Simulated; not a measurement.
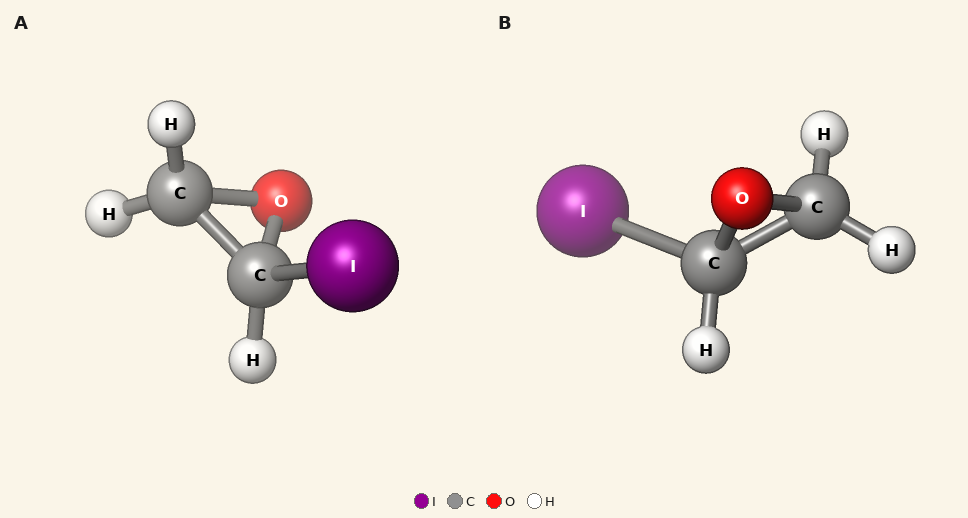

Atoms fade into the background with distance from the viewer. The computed structure is the end point of a PBE-D4/def2-SVP optimisation. No frequency run is at hand to confirm it as a minimum.

Q: How are A and B related: the same structure turned, mirror images, conformers, diastereomers or constitutional isomers?

A: They are the same structure, C2H3IO (I[C@H]1CO1), seen from two directions: a rotation takes one into the other. The geometry is chiral (C1), so its mirror image would differ.

Time and hardware: a run of the calculation behind this (7 atoms in its input) needed 12 s of wall time on 2 threads of Arm Neoverse V1. The host was shared with other jobs. The program was a development build.
